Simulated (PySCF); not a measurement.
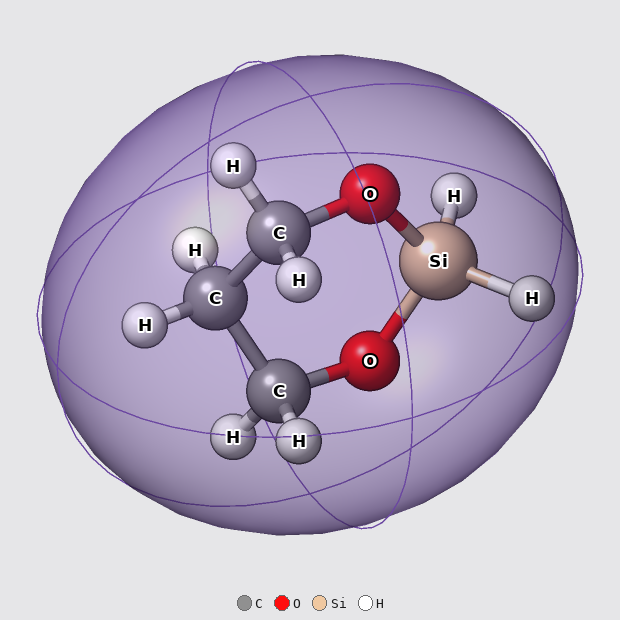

The ellipsoid shows the static dipole polarisability: its half-axes are proportional to the principal values. Computed geometry: GFN2-xTB optimisation. No frequency run is at hand to confirm it as a minimum. Computed with B3LYP/def2-SVPD (PySCF 2.14.0).

Question. How large and how anisotropic is the polarisability?

Answer. Principal values 59.1, 62.1, 71.2 bohr³; mean 64.1 bohr³ (9.51 Å³); anisotropy 10.9 bohr³, so the longest axis is 1.20 times the shortest.

The geometry is semi-empirical. Around Si such bond lengths and angles can be off by a tenth of an ångström or more and by several degrees, and values that hang on the shape move with them.

Run time: the TDDFT B3LYP/def2-SVPD run behind this (14 atoms in its input) took 26 s on one thread (processor not recorded).
